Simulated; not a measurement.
# Simulated STM of 1T-SbSI, 2 layers, AB, part 3 of 3

What would an STM show on 1T-SbSI, 2 layers, AB at several biases?

Plane-wave DFT, PBE-D4, built-in PAW (the session's first sound run).

So far. Step 3 (Images and spectra): Over the biases and setpoints the corrugation runs from 0.11 to 0.94 Å. Step 4 (Another functional: hamiltonian.xc = "rpbe"): The gap is 1.33 eV.

## (5) Another functional: hamiltonian.xc = "hse06"

This step: plane-wave DFT, HSE06, built-in PAW; Tersoff-Hamann images, but for the change named below.

The geometry is kept and the functional is HSE06; other changes against the main runs: but for the change named below files, k-mesh 18×18×1 → 8×8×1 and no dispersion term, which doesn't act on the electrons.

The input, input.yaml:

```yaml
crystal:
  lattice:
    - [4.0187200831, 0.0, 0.0]
    - [-2.0093600416, 3.4803136827, 0.0]
    - [0.0, 0.0, 27.0532290972]
  atoms:
    - { symbol: I, position: [0.6666666667, 0.3333333333, 0.3141953949] }
    - { symbol: Sb, position: [0.0, 0.0, 0.3934518483] }
    - { symbol: S, position: [0.3333333333, 0.6666666667, 0.4426485247] }
    - { symbol: I, position: [0.0, 0.0, 0.5572949866] }
    - { symbol: Sb, position: [0.3333333333, 0.6666666667, 0.6365712616] }
    - { symbol: S, position: [0.6666666667, 0.3333333333, 0.6858046051] }
kpoints:
  mp_grid: { grid: [8, 8, 1] }
hamiltonian:
  xc: hse06
scf:
  occupations: { method: fermi_dirac, width: 0.05 }
  convergence: { dr2_threshold: 1.0e-09 }
  n_extra_bands: 13
efield:
  axis: 3
  dipole_correction: true
  ramp_position: 0.97
  ramp_width: 0.06
output:
  band_densities: [{ e_range: [-1.5, 0] }, { e_range: [0, 1.5] }]
  write_potential: true
  write_density: true
  volumetric_format: npy
```

Command:

```bash
$ dft run input.yaml --threads 4 --pin off --max-ram 6144MiB --backend cpu --events-out ev --progress --plain --runs-dir out
```

Numbers of over 12 decimals in the logs are rounded to 6 here.

Output:

```text
[...]
Crystal: 6 atoms, lattice volume = 378.377 Å³
Basis set: ecut = 420 eV, 7435 PW (Γ)
Bands: 51, of which v1, the nominal top of the filled ones, is band 38 counted from 1 (37 counted from 0)
Symmetry: 6 space group operations
[...]
k-points: 10 of 64 (time reversal used)
[...]
SCF iter   1: F=—  HF=-29800.448376 eV  |F-HF|=—  |Δ(HF+E_count)|=         —  Δρ=1.28e-3  dr2=3.66e-2  ethr=1.77e-3  p=-0.023 e·Å  D=-1.09e-2 V/Å  ΔV_dip=0.30 eV  dr2_dipole=8.00e-3  V_vac-E_F(+/−)=4.91/4.61 eV  ⟨swp⟩=16.3  Hψ=2659  notcnv=0
[...]
SCF iter   6: F=-29800.445371 eV  HF=-29800.445236 eV  |F-HF|=1.34e-4  |Δ(HF+E_count)|=   2.02e-4  Δρ=1.47e-4  dr2=6.36e-5  ethr=7.79e-8  p=-0.055 e·Å  D=-2.62e-2 V/Å  ΔV_dip=0.71 eV  dr2_dipole=5.74e-7  V_vac-E_F(+/−)=5.30/4.59 eV  ⟨swp⟩=4.2  Hψ=2029  notcnv=0  defer=3
SCF 1 stopped early in 6 iterations: F = -29800.445371 eV  dr2 = 6.36e-5
[...]
Exchange kernel: α = 0.2500, screened, ω = 0.2079 Å⁻¹, Wigner–Seitz truncation, v(0) = 1046.9245 eV·Å³, q-mesh 8×8×1, nearest image of the exchange supercell L = 27.05 Å, pair-density grid 20×20×120, without the augmentation charges, whose exchange is taken in its separable form by FFT convolution over the k-point mesh (sized by the pseudopotential files, 24×24×192 at the most), smooth part of the exact exchange by density-matrix convolution
Frozen-core exchange: fock
SCF iter   1: F=—  HF=-29818.931542 eV  |F-HF|=—  |Δ(HF+E_count)|=         —  Δρ=3.01e-3  dr2=1.03e-1  ethr=8.36e-7  p=-0.055 e·Å  D=-2.62e-2 V/Å  ΔV_dip=0.71 eV  dr2_dipole=1.36e-2  V_vac-E_F(+/−)=5.39/4.68 eV  ⟨swp⟩=18.2  Hψ=2846  notcnv=4
efield: sawtooth ramp at fractional position 0.9700 (kept from the solve that this one continues, or follows in the run), width 0.0600; the density the first Hamiltonian is built on has a dipole p = -0.055 e·Å; the dipole correction subtracts the counter field D = -2.62e-2 V/Å, which shifts the + side's vacuum level by +0.71 eV against the − side's; the planar-averaged density in the ramp window peaks in size at 1.0e-5 e/Å³
[...]
SCF iter   2: F=—  HF=-29818.990233 eV  |F-HF|=—  |Δ(HF+E_count)|=   5.87e-2  Δρ=3.63e-3  dr2=5.60e-1  ethr=8.36e-7  p=0.064 e·Å  D=3.08e-2 V/Å  ΔV_dip=-0.83 eV  dr2_dipole=2.98e-1  V_vac-E_F(+/−)=4.81/5.64 eV  ⟨swp⟩=6.6  Hψ=2234  notcnv=0  defer=27  κ⁻¹=1.0e0(r=1)
[...]
SCF iter   9: F=-29818.921449 eV  HF=-29818.921449 eV  |F-HF|=3.39e-7  |Δ(HF+E_count)|=   6.11e-6  Δρ=1.57e-5  dr2=1.27e-6  ethr=2.14e-8  p=-0.045 e·Å  D=-2.13e-2 V/Å  ΔV_dip=0.58 eV  dr2_dipole=7.30e-8  V_vac-E_F(+/−)=5.41/4.83 eV  ⟨swp⟩=4.0  Hψ=1033  notcnv=0
SCF 2 stopped early in 9 iterations: F = -29818.921449 eV  dr2 = 1.27e-6
hybrid outer 1: dexx = +1.526e-2 eV, tail = 9.79e-5 eV
[...]
Frozen-core exchange: fock
SCF iter   1: F=—  HF=-29818.920691 eV  |F-HF|=—  |Δ(HF+E_count)|=         —  Δρ=2.63e-5  dr2=8.99e-6  ethr=6.44e-7  p=-0.045 e·Å  D=-2.13e-2 V/Å  ΔV_dip=0.58 eV  dr2_dipole=1.87e-6  V_vac-E_F(+/−)=5.41/4.83 eV  ⟨swp⟩=9.0  Hψ=1381  notcnv=0
[...]
SCF iter   9: F=-29818.920692 eV  HF=-29818.920692 eV  |F-HF|=1.56e-10  |Δ(HF+E_count)|=   4.45e-9  Δρ=3.72e-7  dr2=4.44e-10  ethr=1.35e-12 (applied; sched 1.00e-12)  p=-0.044 e·Å  D=-2.12e-2 V/Å  ΔV_dip=0.57 eV  dr2_dipole=4.91e-13  V_vac-E_F(+/−)=5.41/4.83 eV  ⟨swp⟩=4.0  Hψ=1266  notcnv=0
SCF 3 converged in 9 iterations: F = -29818.920692 eV  dr2 = 4.44e-10
hybrid outer 2: dexx = +1.144e-6 eV, tail = 1.86e-8 eV, Δε = 3.48e-3 eV (about 7.90e-5 eV left of the loop's levels)
[...]
hybrid SCF converged: 2 outer / 18 inner (+6 warm-up), last move |dexx| = 1.14e-6 eV, tail = 1.86e-8 eV
Stability not checked: this state was not tested for a lower state beside it, because the functional holds exact exchange (a hybrid, or Hartree-Fock), whose exchange loop this test does not read (fock_operator; see scf.lower_state_search)
Free energy (F): -29818.920692 eV
Frozen-core exchange: fock
[...]
Internal energy: -29818.920692 eV  (E = F + TS)
E sigma→0 (E₀):  -29818.920692 eV
Fermi energy:    0.937932 eV
Dipole field:    D = -0.021196 V/Å  (p = -0.044321 e·Å, saw-weighted, corrected)
Work function:   Φ+ = 5.4080 eV   Φ− = 4.8345 eV
[...]
--- Band table (eV; the first three rows and the last of 10) ---
  k-point 0: bands = [... 34 lower, -1.0277, -0.8167, -0.8167, -0.4994, 1.8406, 2.2306, 2.5635, 2.5635, ... 9 higher]
  k-point 1: bands = [... 34 lower, -1.1103, -0.8889, -0.4072, -0.1319, 2.0098, 2.2848, 2.8383, 2.8642, ... 9 higher]
  k-point 2: bands = [... 34 lower, -1.3357, -1.0929, -0.6194, -0.3365, 2.1604, 2.5578, 3.3480, 3.6144, ... 9 higher]
  k-point 9: bands = [... 34 lower, -2.1009, -1.9709, -0.8213, -0.4566, 3.3197, 3.4010, 3.8059, 3.8316, ... 9 higher]
--- Band densities, each state counted as filled ---
  window                                       electrons  max residual (eV)  cut levels
  e_range: [-1.5, 0]                            1.718750             1.4e-4           0
  e_range: [0, 1.5]                             1.093750             7.8e-5           0
```

It took 2.3 min on 4 threads of Arm Neoverse V2, shared host; peak memory 5.4 GiB.

Numbers from this step:

```yaml
gap_on_the_k_mesh: 1.897 eV
dipole_along_the_normal: -0.04432 e·Å
decay_constant_at_minus_1p5_v: 1.354 Å⁻¹
decay_constant_at_plus_1p5_v: 1.058 Å⁻¹
step_between_the_vacuum_levels: 0.5734 eV
ionisation_energy_upper_face: 6.402 eV
electron_affinity_upper_face: 4.505 eV
ionisation_energy_lower_face: 5.829 eV
```

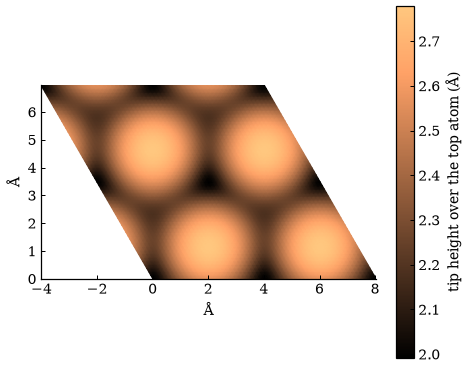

Tip height over the top atom over a1 and a2. Constant current at the density 1.159e-04 e/Å^3, sample bias -1.5 V. The cell is repeated, with its origin at the lower left corner.

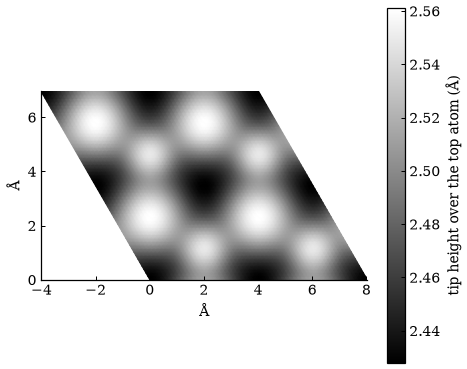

Tip height over the top atom over a1 and a2. Constant current at the density 5.325e-05 e/Å^3, sample bias +1.5 V. The cell is repeated, with its origin at the lower left corner.

The gap is 1.90 eV, with the valence edge 6.40 eV and the conduction edge 4.51 eV under the upper vacuum level.

## (6) A changed input

This step: plane-wave DFT, PBE-D4, built-in PAW; Tersoff-Hamann images.

A run with a changed input: it repeats the earlier run that gave the images with kpoints.mp_grid.grid from [18, 18, 1] to [4, 4, 1]; its output block differs too.

input.yaml: that of step 5 with these lines changed.

```diff
@@ -13,5 +13,6 @@
 kpoints:
-  mp_grid: { grid: [8, 8, 1] }
+  mp_grid: { grid: [4, 4, 1] }
 hamiltonian:
-  xc: hse06
+  xc: pbe
+  dispersion: d4
 scf:
```

Output:

```text
[...]
Crystal: 6 atoms, lattice volume = 378.377 Å³
Basis set: ecut = 420 eV, 7435 PW (Γ)
Bands: 51, of which v1, the nominal top of the filled ones, is band 38 counted from 1 (37 counted from 0)
Symmetry: 6 space group operations
[...]
k-points: 4 of 16 (time reversal used)
[...]
SCF iter   1: F=—  HF=-29802.464014 eV  |F-HF|=—  |Δ(HF+E_count)|=         —  Δρ=1.45e-3  dr2=3.71e-2  ethr=1.77e-3  p=-0.023 e·Å  D=-1.09e-2 V/Å  ΔV_dip=0.30 eV  dr2_dipole=2.98e-3  V_vac-E_F(+/−)=5.00/4.71 eV  ⟨swp⟩=12.8  Hψ=1120  notcnv=0  defer=4
[...]
SCF iter  11: F=-29802.460355 eV  HF=-29802.460355 eV  |F-HF|=3.06e-10  |Δ(HF+E_count)|=   1.53e-9  Δρ=2.53e-7  dr2=3.67e-10  ethr=1.32e-12  p=-0.057 e·Å  D=-2.71e-2 V/Å  ΔV_dip=0.73 eV  dr2_dipole=1.24e-11  V_vac-E_F(+/−)=5.41/4.67 eV  ⟨swp⟩=13.8  Hψ=1011  notcnv=0
SCF 1 converged in 11 iterations: F = -29802.460355 eV  dr2 = 3.67e-10
[...]
SCF converged after 11 iterations
Free energy (F): -29802.460355 eV
[...]
Internal energy: -29802.460355 eV  (E = F + TS)
E sigma→0 (E₀):  -29802.460355 eV
Entropy (-TS):   -0.000000 eV (-0.000 meV/atom)
Fermi energy:    0.984315 eV
Dipole field:    D = -0.027061 V/Å  (p = -0.056585 e·Å, saw-weighted, corrected)
Work function:   Φ+ = 5.4063 eV   Φ− = 4.6742 eV
[...]
--- Band table (eV) ---
  k-point 0: bands = [... 34 lower, -0.4574, -0.1687, -0.1687, -0.1088, 1.6779, 2.1537, 2.3884, 2.3884, ... 9 higher]
  k-point 1: bands = [... 34 lower, -0.7343, -0.4229, -0.2131, 0.1341, 2.0026, 2.4405, 3.1030, 3.3543, ... 9 higher]
  k-point 2: bands = [... 34 lower, -1.0183, -0.9510, -0.6925, -0.5203, 2.0933, 2.4180, 3.4427, 3.6014, ... 9 higher]
  k-point 3: bands = [... 34 lower, -1.3741, -1.0311, -0.2567, 0.1867, 2.8374, 3.1550, 3.4228, 3.5070, ... 9 higher]
--- Band densities, each state counted as filled ---
  window                                       electrons  max residual (eV)  cut levels
  e_range: [-1.5, 0]                            4.375000             2.9e-6           0
  e_range: [0, 1.5]                             2.750000             6.6e-5           0
```

Elapsed: 2.6 s, on 4 threads; peak memory 0.66 GiB.

```csv
quantity,this run,earlier run,difference
dipole along the normal (e·Å),-0.05659,-0.05662,3.4e-5
decay constant at -1.5 V (Å⁻¹),1.379,1.359,0.020
"corrugation at -1.5 V, setpoint from 2.5 Å (Å)",0.6960,0.6800,0.016
decay constant at +1.5 V (Å⁻¹),1.105,1.096,0.0095
"corrugation at +1.5 V, setpoint from 2.5 Å (Å)",0.3695,0.2847,0.085
```

What moves beyond 0.01 in its unit (for the dipole 0.5 % and 5e-5 e·Å, for corrugations under 0.1 Å a tenth of their size): corrugation at +1.5 V, setpoint from 2.5 Å (+0.0848 Å), decay constant at -1.5 V (+0.0199 Å⁻¹) and corrugation at -1.5 V, setpoint from 2.5 Å (+0.016 Å).

The change shows in the results, which are not taken further.

## (7) A changed input: efield.ramp_width = 0.15

Another changed input: it repeats the earlier run that gave the images with efield.ramp_width from 0.06 to 0.15; its output block differs too.

input.yaml: that of step 6 with these lines changed.

```diff
@@ -13,3 +13,3 @@
 kpoints:
-  mp_grid: { grid: [4, 4, 1] }
+  mp_grid: { grid: [18, 18, 1] }
 hamiltonian:
@@ -25,3 +25,3 @@
   ramp_position: 0.97
-  ramp_width: 0.06
+  ramp_width: 0.15
 output:
```

Output:

```text
[...]
Crystal: 6 atoms, lattice volume = 378.377 Å³
Basis set: ecut = 420 eV, 7435 PW (Γ)
Bands: 51, of which v1, the nominal top of the filled ones, is band 38 counted from 1 (37 counted from 0)
Symmetry: 6 space group operations
[...]
k-points: 37 of 324 (time reversal used)
[...]
SCF iter   1: F=—  HF=-29802.481237 eV  |F-HF|=—  |Δ(HF+E_count)|=         —  Δρ=1.39e-3  dr2=4.22e-2  ethr=1.77e-3  p=-0.024 e·Å  D=-1.15e-2 V/Å  ΔV_dip=0.31 eV  dr2_dipole=6.01e-3  V_vac-E_F(+/−)=4.91/4.59 eV  ⟨swp⟩=12.5  Hψ=10408  notcnv=0  defer=35
[...]
SCF iter  11: F=-29802.478595 eV  HF=-29802.478595 eV  |F-HF|=3.89e-10  |Δ(HF+E_count)|=   1.39e-9  Δρ=3.08e-7  dr2=4.32e-10  ethr=1.32e-12  p=-0.057 e·Å  D=-2.71e-2 V/Å  ΔV_dip=0.73 eV  dr2_dipole=4.79e-11  V_vac-E_F(+/−)=5.31/4.57 eV  ⟨swp⟩=13.3  Hψ=8963  notcnv=0
SCF 1 converged in 11 iterations: F = -29802.478595 eV  dr2 = 4.32e-10
[...]
SCF converged after 11 iterations
Free energy (F): -29802.478595 eV
[...]
Internal energy: -29802.478595 eV  (E = F + TS)
E sigma→0 (E₀):  -29802.478595 eV
Entropy (-TS):   -0.000000 eV (-0.000 meV/atom)
Fermi energy:    1.064289 eV
Dipole field:    D = -0.027080 V/Å  (p = -0.056626 e·Å, saw-weighted, corrected)
Work function:   Φ+ = 5.3055 eV   Φ− = 4.5728 eV
[...]
--- Band table (eV; the first three rows and the last of 37) ---
  k-point 0: bands = [... 34 lower, -0.5188, -0.2378, -0.2378, -0.1357, 1.6410, 2.1079, 2.3524, 2.3524, ... 9 higher]
  k-point 1: bands = [... 34 lower, -0.5324, -0.2526, -0.2497, 0.0071, 1.7458, 2.1469, 2.3702, 2.4069, ... 9 higher]
  k-point 2: bands = [... 34 lower, -0.5756, -0.2882, -0.0662, 0.2234, 1.8369, 2.1753, 2.5251, 2.5557, ... 9 higher]
  k-point 36: bands = [... 34 lower, -1.4783, -1.3719, -0.3384, -0.0584, 3.1094, 3.1624, 3.5544, 3.6631, ... 9 higher]
--- Band densities, each state counted as filled ---
  window                                       electrons  max residual (eV)  cut levels
  e_range: [-1.5, 0]                            3.450617             2.5e-6           0
  e_range: [0, 1.5]                             2.728395             4.6e-4           0
```

Elapsed: 21 s, on 4 threads; peak memory 1.2 GiB.

This step gave:

```yaml
dipole_along_the_normal: -0.05663 e·Å
decay_constant_at_minus_1p5_v: 1.359 Å⁻¹
decay_constant_at_plus_1p5_v: 1.096 Å⁻¹
step_between_the_vacuum_levels: 0.7327 eV
```

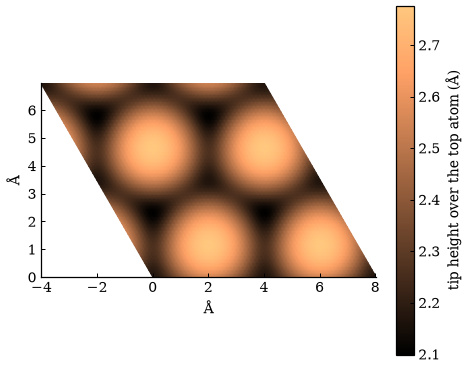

Tip height over the top atom over a1 and a2. Constant current at the density 2.016e-04 e/Å^3, sample bias -1.5 V. The cell is repeated, with its origin at the lower left corner.

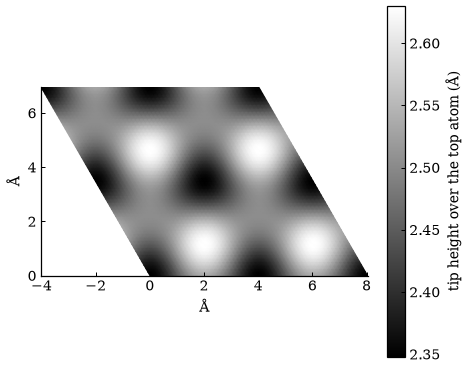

Tip height over the top atom over a1 and a2. Constant current at the density 1.905e-04 e/Å^3, sample bias +1.5 V. The cell is repeated, with its origin at the lower left corner.

```csv
quantity,this run,earlier run,difference
dipole along the normal (e·Å),-0.05663,-0.05662,-6.4e-6
decay constant at -1.5 V (Å⁻¹),1.359,1.359,3.4e-6
"corrugation at -1.5 V, setpoint from 2.5 Å (Å)",0.6800,0.6800,9.9e-8
decay constant at +1.5 V (Å⁻¹),1.096,1.096,1.1e-5
"corrugation at +1.5 V, setpoint from 2.5 Å (Å)",0.2847,0.2847,2.2e-6
```

Nothing in the table moves by 0.01 in its unit (for the dipole 0.5 % and 5e-5 e·Å).

## (8) Summary of results

| Property | Result |
| --- | --- |
| filled states, sample bias -1 V, setpoint the mean density at 2.5 Å | corrugation 0.94 Å, highest over S |
| filled states, sample bias -1 V, setpoint the mean density at 4 Å | corrugation 0.29 Å, highest over S |
| filled states, sample bias -1.5 V, setpoint the mean density at 2.5 Å | corrugation 0.68 Å, highest over S |
| filled states, sample bias -1.5 V, setpoint the mean density at 4 Å | corrugation 0.30 Å, highest over S |
| filled states, sample bias -2.5 V, setpoint the mean density at 2.5 Å | corrugation 0.72 Å, highest over S |
| filled states, sample bias -2.5 V, setpoint the mean density at 4 Å | corrugation 0.29 Å, highest over S |
| empty states, sample bias +1 V, setpoint the mean density at 2.5 Å | corrugation 0.36 Å, highest over S |
| empty states, sample bias +1 V, setpoint the mean density at 4 Å | corrugation 0.11 Å, highest over S |
| empty states, sample bias +1.5 V, setpoint the mean density at 2.5 Å | corrugation 0.28 Å, highest over S |
| empty states, sample bias +1.5 V, setpoint the mean density at 4 Å | corrugation 0.13 Å, highest over S |
| empty states, sample bias +2.5 V, setpoint the mean density at 2.5 Å | corrugation 0.41 Å, highest over S |
| empty states, sample bias +2.5 V, setpoint the mean density at 4 Å | corrugation 0.19 Å, highest over S |

The bright spots lie over S in the filled states and over S in the empty states, with corrugations from 0.11 to 0.94 Å. Between 3 and 5 Å the density falls as exp(−2κz) with κ from 1.07 to 1.42 Å⁻¹, so the current drops by a factor of 8.5 to 17 per ångström. Biases count from the Fermi level of the run, which lies in the gap, so windows that don't reach a band edge give no image. The Tersoff-Hamann model takes an s-wave tip and leaves out forces between tip and sample. Images nearer than 3 Å are at the edge of what it can describe. Spin-orbit coupling is left out, which matters for the bands of elements this heavy.

[Logs are printed without paths, hosts, clocks, repeated set-up lines and the standing remarks that a program may print on its own settings, such as how far it seeks lower states.]

[Hosts, paths, dates, database ids (printed as entryN), source tags and the programs' standing remarks are cut or masked in the printed files.]
